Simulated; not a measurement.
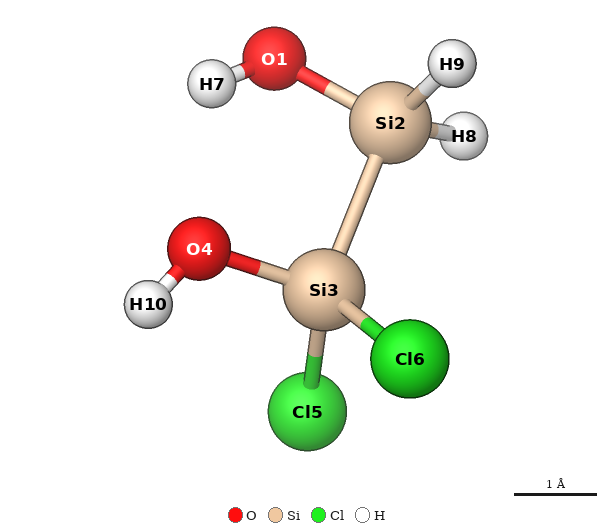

Atoms carry their numbers in the input. The geometry was computed by an optimisation with PBE-D4/def2-SVP. No frequency run is at hand to confirm it as a minimum.

Which atoms are bonded, and how long are the bonds?

| bond | length (Å) | order |
| --- | --- | --- |
| O1–Si2 | 1.686 | single |
| O1–H7 | 0.978 | single |
| Si2–Si3 | 2.347 | single |
| Si2–H8 | 1.499 | single |
| Si2–H9 | 1.508 | single |
| Si3–O4 | 1.679 | single |
| Si3–Cl5 | 2.085 | single |
| Si3–Cl6 | 2.083 | single |
| O4–H10 | 0.975 | single |

Time and hardware: the run behind this (10 atoms in its input) took 53 s of wall time on 2 threads of AMD EPYC 7R13. The host was shared, so the time is rough. The program was a development build.
